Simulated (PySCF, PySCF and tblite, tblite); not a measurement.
# C₅H₈O₃S₂: conformers and averaged spectra

Which conformers does C₅H₈O₃S₂ (`CS(=O)(=O)O[C@H]1CC=CS1`) populate, and what do their averaged NMR parameters look like?

Computed with tblite 0.8.0 (tight binding) and PySCF 2.14.0 (DFT, with response routines of our own); each step states its level. Atoms count from 0 throughout.

### 1 The molecule as given

18 atoms, charge 0, multiplicity 1; geometry from: MMFF94s geometry.

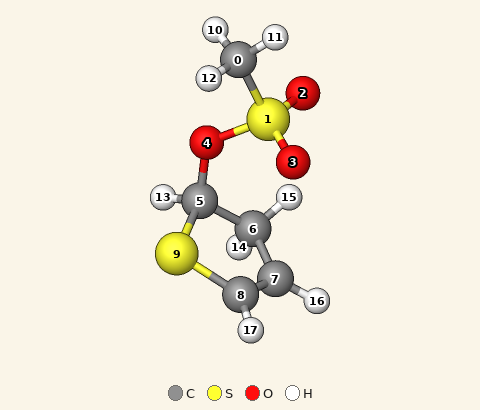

The starting geometry (carbon grey, sulfur yellow, oxygen red, hydrogen white), atoms numbered.

### 2 GFN2-xTB relaxation, conformer 1

What the job is given:

```
{"job": {"xc": "GFN2-xTB", "basis": "xTB", "kind": "relax"}, "charge": 0, "multiplicity": 1}
C      3.012300     0.554800     0.045300
S      1.381200     0.205200     0.674900
O      1.540400    -0.708600     1.808400
O      0.660000     1.453600     0.788300
O      0.856400    -0.652800    -0.582400
C     -0.525400    -0.858700    -0.846200
C     -1.466200    -1.005500     0.359600
C     -2.354600     0.199100     0.411100
C     -2.314800     0.987100    -0.664000
S     -1.232700     0.462900    -1.893900
H      3.520500    -0.384300    -0.149200
H      3.541500     1.132800     0.799400
H      2.895300     1.142200    -0.860700
H     -0.566300    -1.782900    -1.432400
H     -2.103700    -1.885900     0.231700
H     -0.943600    -1.135400     1.323400
H     -2.999100     0.395700     1.261300
H     -2.910100     1.887300    -0.774900
```

The run is started by

```
$ OMP_NUM_THREADS=1 python ens_run.py task.json out
```

This one command runs the whole study; its stages follow in the order run.

The program printed:

```text
step      E/eV     max force
  0    -910.38241    1.926
  1    -910.46863    0.978
  2    -910.49577    0.602
  3    -910.51589    0.368
  4    -910.52546    0.323
  5    -910.53498    0.260
  6    -910.54079    0.224
  7    -910.54701    0.189
  8    -910.55186    0.157
  9    -910.55611    0.146
 10    -910.55935    0.147
 11    -910.56252    0.149
 12    -910.56692    0.214
 13    -910.57298    0.297
 14    -910.57929    0.273
 15    -910.58335    0.156
 16    -910.58554    0.092
 17    -910.58714    0.084
 18    -910.58874    0.106
 19    -910.59005    0.086
 20    -910.59090    0.063
 21    -910.59154    0.057
 22    -910.59225    0.076
 23    -910.59302    0.088
 24    -910.59369    0.071
 25    -910.59419    0.064
 26    -910.59463    0.050
 27    -910.59511    0.071
 28    -910.59567    0.090
 29    -910.59633    0.093
 30    -910.59711    0.083
 31    -910.59792    0.077
 32    -910.59858    0.073
 33    -910.59906    0.060
 34    -910.59945    0.051
 35    -910.59981    0.054
 36    -910.60010    0.044
 37    -910.60032    0.039
 38    -910.60032    0.039
 39    -910.60041    0.032
 40    -910.60065    0.031
 41    -910.60071    0.032
 42    -910.60090    0.029
 43    -910.60107    0.038
 44    -910.60121    0.029
 45    -910.60133    0.031
 46    -910.60148    0.030
 47    -910.60162    0.048
 48    -910.60176    0.029
 49    -910.60188    0.032
 50    -910.60200    0.034
 51    -910.60211    0.026
 52    -910.60222    0.023
 53    -910.60230    0.023
 54    -910.60238    0.024
 55    -910.60248    0.027
 56    -910.60258    0.021
 57    -910.60267    0.018
 58    -910.60274    0.018
 59    -910.60281    0.027
 60    -910.60291    0.031
 61    -910.60302    0.025
 62    -910.60311    0.026
 63    -910.60316    0.019
 64    -910.60320    0.017
 65    -910.60324    0.015
 66    -910.60327    0.015
 67    -910.60330    0.016
 68    -910.60333    0.018
 69    -910.60338    0.025
 70    -910.60343    0.024
 71    -910.60348    0.018
 72    -910.60352    0.014
 73    -910.60356    0.019
 74    -910.60359    0.024
 75    -910.60363    0.019
 76    -910.60365    0.010
 77    -910.60367    0.009
 78    -910.60367    0.011
 79    -910.60368    0.010
 80    -910.60369    0.007
 81    -910.60370    0.006
 82    -910.60370    0.005
 83    -910.60370    0.007
 84    -910.60371    0.007
 85    -910.60372    0.006
 86    -910.60372    0.006
 87    -910.60372    0.006
 88    -910.60373    0.006
 89    -910.60373    0.005
 90    -910.60374    0.005
 91    -910.60374    0.005
 92    -910.60375    0.008
 93    -910.60376    0.011
 94    -910.60377    0.010
 95    -910.60378    0.006
 96    -910.60379    0.005
 97    -910.60379    0.006
 98    -910.60380    0.006
 99    -910.60380    0.005
100    -910.60381    0.006
101    -910.60381    0.007
102    -910.60381    0.005
103    -910.60382    0.005
104    -910.60382    0.003
```

Relaxing gained 0.221 eV and moved the atoms by 0.15 Å on average (rms).

GFN2-xTB relaxation, conformer 2:

What the job is given:

```
{"job": {"xc": "GFN2-xTB", "basis": "xTB", "kind": "relax"}, "charge": 0, "multiplicity": 1}
C     -3.166400    -0.091700     0.505500
S     -1.872600     0.191500    -0.673400
O     -2.108700    -0.614700    -1.840800
O     -1.602600     1.614700    -0.753800
O     -0.677100    -0.510700     0.197500
C      0.593300    -0.563200    -0.422500
C      1.372300     0.759300    -0.242900
C      2.790300     0.444300     0.148600
C      3.027100    -0.835300     0.473400
S      1.628300    -1.853900     0.385900
H     -2.926400     0.412500     1.440200
H     -3.293300    -1.166500     0.662600
H     -4.099600     0.331000     0.102100
H      0.523700    -0.828000    -1.483500
H      1.353900     1.330800    -1.175400
H      0.914000     1.392400     0.542300
H      3.549100     1.209900     0.175500
H      3.985900    -1.215700     0.787600
```

The program printed:

```text
step      E/eV     max force
  0    -910.32352    1.394
  1    -910.39609    0.989
  2    -910.42963    0.570
  3    -910.44438    0.278
  4    -910.45228    0.245
  5    -910.45713    0.204
  6    -910.46092    0.162
  7    -910.46425    0.182
  8    -910.46788    0.187
  9    -910.47219    0.195
 10    -910.47580    0.149
 11    -910.47842    0.117
 12    -910.48057    0.128
 13    -910.48260    0.152
 14    -910.48438    0.126
 15    -910.48566    0.100
 16    -910.48658    0.072
 17    -910.48733    0.073
 18    -910.48792    0.077
 19    -910.48835    0.058
 20    -910.48868    0.041
 21    -910.48903    0.047
 22    -910.48949    0.058
 23    -910.49005    0.068
 24    -910.49069    0.066
 25    -910.49137    0.060
 26    -910.49203    0.057
 27    -910.49263    0.065
 28    -910.49319    0.054
 29    -910.49385    0.068
 30    -910.49475    0.083
 31    -910.49592    0.110
 32    -910.49712    0.111
 33    -910.49803    0.068
 34    -910.49871    0.067
 35    -910.49948    0.075
 36    -910.50039    0.106
 37    -910.50143    0.108
 38    -910.50260    0.077
 39    -910.50400    0.097
 40    -910.50565    0.101
 41    -910.50731    0.110
 42    -910.50862    0.088
 43    -910.50969    0.091
 44    -910.51079    0.141
 45    -910.51183    0.189
 46    -910.51397    0.130
 47    -910.51693    0.091
 48    -910.51891    0.103
 49    -910.52130    0.139
 50    -910.52353    0.151
 51    -910.52663    0.149
 52    -910.52878    0.103
 53    -910.53063    0.114
 54    -910.53245    0.126
 55    -910.53521    0.116
 56    -910.53829    0.154
 57    -910.54139    0.107
 58    -910.54372    0.114
 59    -910.54586    0.122
 60    -910.54795    0.114
 61    -910.55072    0.119
 62    -910.55235    0.084
 63    -910.55329    0.073
 64    -910.55381    0.072
 65    -910.55428    0.057
 66    -910.55480    0.067
 67    -910.55517    0.051
 68    -910.55548    0.051
 69    -910.55565    0.035
 70    -910.55565    0.035
 71    -910.55571    0.031
 72    -910.55581    0.020
 73    -910.55589    0.022
 74    -910.55595    0.022
 75    -910.55602    0.019
 76    -910.55608    0.026
 77    -910.55615    0.024
 78    -910.55622    0.021
 79    -910.55631    0.022
 80    -910.55641    0.024
 81    -910.55656    0.033
 82    -910.55675    0.036
 83    -910.55696    0.039
 84    -910.55714    0.037
 85    -910.55730    0.030
 86    -910.55749    0.038
 87    -910.55773    0.044
 88    -910.55802    0.045
 89    -910.55833    0.044
 90    -910.55865    0.046
 91    -910.55903    0.056
 92    -910.55947    0.051
 93    -910.55989    0.042
 94    -910.56022    0.035
 95    -910.56050    0.044
 96    -910.56078    0.050
 97    -910.56103    0.039
 98    -910.56122    0.030
 99    -910.56137    0.034
100    -910.56156    0.045
101    -910.56178    0.051
102    -910.56198    0.040
103    -910.56209    0.039
104    -910.56218    0.024
105    -910.56226    0.021
106    -910.56235    0.026
107    -910.56242    0.023
108    -910.56250    0.017
109    -910.56257    0.017
110    -910.56266    0.026
111    -910.56275    0.029
112    -910.56280    0.021
113    -910.56285    0.018
114    -910.56290    0.017
115    -910.56297    0.026
116    -910.56304    0.028
117    -910.56309    0.018
118    -910.56312    0.014
119    -910.56315    0.012
120    -910.56317    0.009
121    -910.56319    0.010
122    -910.56320    0.009
123    -910.56321    0.010
124    -910.56323    0.011
125    -910.56326    0.015
126    -910.56329    0.019
127    -910.56333    0.021
128    -910.56338    0.018
129    -910.56343    0.015
130    -910.56348    0.019
131    -910.56354    0.019
132    -910.56361    0.019
133    -910.56370    0.023
134    -910.56381    0.023
135    -910.56391    0.021
136    -910.56401    0.023
137    -910.56407    0.032
138    -910.56417    0.025
139    -910.56423    0.018
140    -910.56432    0.017
141    -910.56436    0.020
142    -910.56442    0.018
143    -910.56448    0.023
144    -910.56453    0.016
145    -910.56457    0.012
146    -910.56458    0.010
147    -910.56459    0.008
148    -910.56460    0.009
149    -910.56462    0.009
150    -910.56463    0.006
151    -910.56463    0.006
152    -910.56464    0.005
153    -910.56464    0.005
154    -910.56465    0.004
155    -910.56465    0.004
```

The energy fell by 0.241 eV, and the atoms moved 0.53 Å (root mean square).

### 3 Shieldings, conformer 1: WP04/6-31G*

What the job is given:

```
{"job": {"xc": "WP04", "basis": "6-31G*", "kind": "nmr", "pop": true}, "charge": 0, "multiplicity": 1}
C      2.919857     0.582803     0.024718
S      1.283723     0.216865     0.659949
O      1.383971    -0.521631     1.879258
O      0.466502     1.385026     0.659713
O      0.833473    -0.800862    -0.524129
C     -0.524030    -0.933428    -0.863808
C     -1.454819    -1.053316     0.349283
C     -2.267411     0.200455     0.443687
C     -2.166490     1.036392    -0.575966
S     -1.083425     0.511643    -1.845259
H      3.413393    -0.362141    -0.151841
H      3.445628     1.163886     0.770688
H      2.793573     1.143781    -0.890574
H     -0.558879    -1.806846    -1.521435
H     -2.110488    -1.922304     0.241124
H     -0.844623    -1.193238     1.244245
H     -2.879532     0.379980     1.309540
H     -2.659182     1.979252    -0.709554
```

The program printed:

```text
coarse grid: 16896 points
cycle   1  E = -1233.7445001501  dE =  2.372e+00  |g| = 1.584e+00  |ddm| = 4.689e+00
cycle   2  E = -1232.5146760297  dE =  1.230e+00  |g| = 2.942e+00  |ddm| = 3.968e+00
cycle   3  E = -1234.1834603122  dE = -1.669e+00  |g| = 4.749e-01  |ddm| = 3.056e+00
cycle   4  E = -1234.2260550687  dE = -4.259e-02  |g| = 2.035e-01  |ddm| = 5.708e-01
cycle   5  E = -1234.2327750994  dE = -6.720e-03  |g| = 7.074e-02  |ddm| = 1.963e-01
cycle   6  E = -1234.2338839740  dE = -1.109e-03  |g| = 1.445e-02  |ddm| = 7.258e-02
cycle   7  E = -1234.2339280359  dE = -4.406e-05  |g| = 6.008e-03  |ddm| = 1.924e-02
cycle   8  E = -1234.2339353469  dE = -7.311e-06  |g| = 2.034e-03  |ddm| = 6.766e-03
final grid: 156136 points
cycle   9  E = -1234.0832332711  dE = -3.482e-05  |g| = 1.253e-02  |ddm| = 3.520e-02
cycle  10  E = -1234.0831670627  dE =  6.621e-05  |g| = 2.096e-02  |ddm| = 3.126e-02
cycle  11  E = -1234.0832694779  dE = -1.024e-04  |g| = 3.539e-03  |ddm| = 2.158e-02
cycle  12  E = -1234.0832723126  dE = -2.835e-06  |g| = 5.654e-04  |ddm| = 3.462e-03
cycle  13  E = -1234.0832723771  dE = -6.451e-08  |g| = 1.980e-04  |ddm| = 7.255e-04
cycle  14  E = -1234.0832723843  dE = -7.127e-09  |g| = 5.405e-05  |ddm| = 1.918e-04
cycle  15  E = -1234.0832723847  dE = -4.929e-10  |g| = 2.835e-05  |ddm| = 7.806e-05
converged SCF energy = -1234.0832723847

GIAO shielding tensors (ppm)
atom      isotropic    diamagn.    paramagn.     s11        s22        s33       span
  0 C      144.963     258.969    -114.006    119.930    125.956    189.002     69.072
  1 S      229.660    1051.989    -822.329     88.876    197.440    402.665    313.788
  2 O      107.777     399.619    -291.842     66.194    122.007    135.130     68.936
  3 O      119.232     404.252    -285.020     87.342    116.961    153.394     66.053
  4 O      114.018     407.662    -293.644     37.263    112.125    192.666    155.403
  5 C       96.434     248.521    -152.087     58.825    104.315    126.161     67.337
  6 C      142.939     254.565    -111.626    120.918    145.675    162.225     41.307
  7 C       76.222     255.156    -178.934     -4.815     94.653    138.829    143.645
  8 C       64.997     261.599    -196.601    -18.006     80.423    132.576    150.582
  9 S      352.047    1060.050    -708.003    173.374    295.166    587.601    414.228
 10 H       30.221      30.294      -0.073     27.046     28.816     34.802      7.756
 11 H       30.371      28.135       2.236     27.465     28.376     35.272      7.806
 12 H       30.324      31.701      -1.377     26.710     29.793     34.470      7.760
 13 H       26.745      30.935      -4.190     22.968     26.362     30.903      7.935
 14 H       29.714      29.992      -0.278     25.180     28.069     35.893     10.713
 15 H       28.774      34.008      -5.234     23.750     30.416     32.156      8.407
 16 H       27.462      29.534      -2.072     25.349     26.690     30.346      4.998
 17 H       26.973      29.435      -2.462     25.228     26.288     29.402      4.175
```

It took 25 s on 1 thread of Arm Neoverse V2, shared host; peak memory 0.78 GiB.

This run: HOMO -7.03 eV, LUMO -1.39 eV; dipole 1.85 D.

### 4 Single-point energy, conformer 1: B3LYP/def2-SVP

Changed since step 3:

```diff
@@ -1,2 +1,2 @@
-{"job": {"xc": "WP04", "basis": "6-31G*", "kind": "nmr", "pop": true}, "charge": 0, "multiplicity": 1}
+{"job": {"xc": "B3LYP", "basis": "def2-SVP", "kind": "sp"}, "charge": 0, "multiplicity": 1}
 C      2.919857     0.582803     0.024718
```

The program printed:

```text
coarse grid: 16896 points
cycle   1  E = -1216.2646041044  dE =  2.382e+00  |g| = 1.297e+00  |ddm| = 4.939e+00
cycle   2  E = -1215.5150994019  dE =  7.495e-01  |g| = 2.372e+00  |ddm| = 3.414e+00
cycle   3  E = -1216.5661965997  dE = -1.051e+00  |g| = 3.235e-01  |ddm| = 2.466e+00
cycle   4  E = -1216.5852427974  dE = -1.905e-02  |g| = 1.284e-01  |ddm| = 4.000e-01
cycle   5  E = -1216.5879263651  dE = -2.684e-03  |g| = 3.883e-02  |ddm| = 1.238e-01
cycle   6  E = -1216.5882684111  dE = -3.420e-04  |g| = 8.168e-03  |ddm| = 4.400e-02
cycle   7  E = -1216.5882825634  dE = -1.415e-05  |g| = 3.256e-03  |ddm| = 1.182e-02
cycle   8  E = -1216.5882846649  dE = -2.101e-06  |g| = 1.058e-03  |ddm| = 4.039e-03
final grid: 156136 points
cycle   9  E = -1216.7520419191  dE = -4.518e-05  |g| = 6.966e-03  |ddm| = 3.816e-02
cycle  10  E = -1216.7520272435  dE =  1.468e-05  |g| = 1.073e-02  |ddm| = 1.612e-02
cycle  11  E = -1216.7520528614  dE = -2.562e-05  |g| = 1.499e-03  |ddm| = 1.100e-02
cycle  12  E = -1216.7520533345  dE = -4.731e-07  |g| = 3.420e-04  |ddm| = 1.752e-03
cycle  13  E = -1216.7520533560  dE = -2.154e-08  |g| = 1.442e-04  |ddm| = 4.786e-04
cycle  14  E = -1216.7520533599  dE = -3.864e-09  |g| = 3.183e-05  |ddm| = 1.443e-04
cycle  15  E = -1216.7520533601  dE = -2.019e-10  |g| = 1.310e-05  |ddm| = 5.233e-05
converged SCF energy = -1216.7520533601
```

It took 14 s on 1 thread of Arm Neoverse V2, shared host; peak memory 0.66 GiB.

In short: HOMO -5.73 eV, LUMO 0.37 eV; dipole 1.90 D.

### 5 Shieldings, conformer 2: WP04/6-31G*

What the job is given:

```
{"job": {"xc": "WP04", "basis": "6-31G*", "kind": "nmr", "pop": false}, "charge": 0, "multiplicity": 1}
C     -3.054062    -0.244847     0.609468
S     -1.738357     0.404397    -0.417030
O     -1.896757     0.005872    -1.780110
O     -1.544289     1.795160    -0.152079
O     -0.516971    -0.439490     0.220438
C      0.598567    -0.604655    -0.631854
C      1.452400     0.664710    -0.701720
C      2.577278     0.500253     0.273306
C      2.761528    -0.729694     0.727264
S      1.621645    -1.913711     0.112157
H     -2.743882    -0.113367     1.636246
H     -3.172818    -1.289420     0.359906
H     -3.955302     0.315299     0.399168
H      0.234259    -0.932341    -1.609770
H      1.847716     0.800671    -1.712388
H      0.820867     1.522298    -0.462041
H      3.184370     1.343551     0.551432
H      3.515050    -1.078370     1.406530
```

The program printed:

```text
coarse grid: 16896 points
cycle   1  E = -1233.7588071705  dE =  2.359e+00  |g| = 1.583e+00  |ddm| = 4.684e+00
cycle   2  E = -1232.5946006457  dE =  1.164e+00  |g| = 2.891e+00  |ddm| = 3.876e+00
cycle   3  E = -1234.2003980550  dE = -1.606e+00  |g| = 4.440e-01  |ddm| = 2.936e+00
cycle   4  E = -1234.2375490806  dE = -3.715e-02  |g| = 1.972e-01  |ddm| = 5.535e-01
cycle   5  E = -1234.2440233568  dE = -6.474e-03  |g| = 6.541e-02  |ddm| = 1.900e-01
cycle   6  E = -1234.2449478530  dE = -9.245e-04  |g| = 1.288e-02  |ddm| = 6.342e-02
cycle   7  E = -1234.2449847118  dE = -3.686e-05  |g| = 4.524e-03  |ddm| = 1.772e-02
cycle   8  E = -1234.2449886375  dE = -3.926e-06  |g| = 1.978e-03  |ddm| = 5.512e-03
final grid: 156136 points
cycle   9  E = -1234.0934856238  dE = -3.315e-05  |g| = 1.146e-02  |ddm| = 3.113e-02
cycle  10  E = -1234.0934381853  dE =  4.744e-05  |g| = 1.853e-02  |ddm| = 2.678e-02
cycle  11  E = -1234.0935162757  dE = -7.809e-05  |g| = 2.905e-03  |ddm| = 1.769e-02
cycle  12  E = -1234.0935179493  dE = -1.674e-06  |g| = 5.008e-04  |ddm| = 2.660e-03
cycle  13  E = -1234.0935179991  dE = -4.980e-08  |g| = 1.855e-04  |ddm| = 6.944e-04
cycle  14  E = -1234.0935180056  dE = -6.512e-09  |g| = 4.352e-05  |ddm| = 1.771e-04
cycle  15  E = -1234.0935180059  dE = -3.583e-10  |g| = 1.722e-05  |ddm| = 6.136e-05
converged SCF energy = -1234.0935180059

GIAO shielding tensors (ppm)
atom      isotropic    diamagn.    paramagn.     s11        s22        s33       span
  0 C      146.107     259.287    -113.180    121.373    127.137    189.811     68.438
  1 S      228.792    1051.603    -822.811     88.708    203.004    394.665    305.957
  2 O      137.408     398.863    -261.455    111.082    122.439    178.704     67.623
  3 O      117.352     400.482    -283.129     78.276    128.249    145.531     67.255
  4 O      128.117     411.419    -283.303     20.885     92.443    271.023    250.138
  5 C      100.746     251.240    -150.494     65.031    109.282    127.926     62.896
  6 C      141.252     254.651    -113.398    119.035    142.245    162.477     43.442
  7 C       75.212     255.580    -180.368     -5.490     91.848    139.278    144.769
  8 C       66.683     261.798    -195.115    -14.932     83.752    131.227    146.159
  9 S      366.907    1060.033    -693.126    218.570    279.502    602.649    384.080
 10 H       30.140      32.555      -2.415     26.844     29.284     34.293      7.449
 11 H       30.399      30.944      -0.545     27.050     29.195     34.952      7.902
 12 H       30.294      26.989       3.306     27.301     28.349     35.233      7.933
 13 H       26.465      33.074      -6.609     22.464     27.669     29.261      6.798
 14 H       29.855      31.040      -1.185     25.404     28.764     35.395      9.991
 15 H       28.955      34.486      -5.531     22.698     30.877     33.289     10.591
 16 H       27.393      28.998      -1.605     25.054     26.993     30.133      5.079
 17 H       27.020      28.456      -1.436     24.929     26.534     29.596      4.667
```

Run time: 22 s. Hardware: 1 thread of Arm Neoverse V2, shared host; peak memory 0.79 GiB.

This run: HOMO -7.30 eV, LUMO -1.79 eV; dipole 2.05 D.

### 6 Single-point energy, conformer 2: B3LYP/def2-SVP

Changed since step 5:

```diff
@@ -1,2 +1,2 @@
-{"job": {"xc": "WP04", "basis": "6-31G*", "kind": "nmr", "pop": false}, "charge": 0, "multiplicity": 1}
+{"job": {"xc": "B3LYP", "basis": "def2-SVP", "kind": "sp"}, "charge": 0, "multiplicity": 1}
 C     -3.054062    -0.244847     0.609468
```

The program printed:

```text
coarse grid: 16896 points
cycle   1  E = -1216.2753997528  dE =  2.368e+00  |g| = 1.296e+00  |ddm| = 4.908e+00
cycle   2  E = -1215.5621037636  dE =  7.133e-01  |g| = 2.334e+00  |ddm| = 3.334e+00
cycle   3  E = -1216.5764978071  dE = -1.014e+00  |g| = 3.060e-01  |ddm| = 2.383e+00
cycle   4  E = -1216.5935273879  dE = -1.703e-02  |g| = 1.252e-01  |ddm| = 3.972e-01
cycle   5  E = -1216.5961332499  dE = -2.606e-03  |g| = 3.552e-02  |ddm| = 1.204e-01
cycle   6  E = -1216.5964157110  dE = -2.825e-04  |g| = 6.906e-03  |ddm| = 3.820e-02
cycle   7  E = -1216.5964264459  dE = -1.073e-05  |g| = 2.181e-03  |ddm| = 1.011e-02
cycle   8  E = -1216.5964273698  dE = -9.239e-07  |g| = 9.325e-04  |ddm| = 3.049e-03
final grid: 156136 points
cycle   9  E = -1216.7594421462  dE = -4.390e-05  |g| = 6.298e-03  |ddm| = 3.075e-02
cycle  10  E = -1216.7594310856  dE =  1.106e-05  |g| = 9.525e-03  |ddm| = 1.437e-02
cycle  11  E = -1216.7594511062  dE = -2.002e-05  |g| = 1.259e-03  |ddm| = 9.396e-03
cycle  12  E = -1216.7594514111  dE = -3.049e-07  |g| = 3.000e-04  |ddm| = 1.364e-03
cycle  13  E = -1216.7594514268  dE = -1.575e-08  |g| = 1.349e-04  |ddm| = 4.499e-04
cycle  14  E = -1216.7594514303  dE = -3.472e-09  |g| = 2.882e-05  |ddm| = 1.429e-04
cycle  15  E = -1216.7594514305  dE = -1.692e-10  |g| = 1.018e-05  |ddm| = 4.215e-05
converged SCF energy = -1216.7594514305
```

Run time: 14 s. Hardware: 1 thread of Arm Neoverse V2, shared host; peak memory 0.67 GiB.

In short: HOMO -5.98 eV, LUMO 0.06 eV; dipole 2.01 D.

(Part 1 of 2 ends here.)
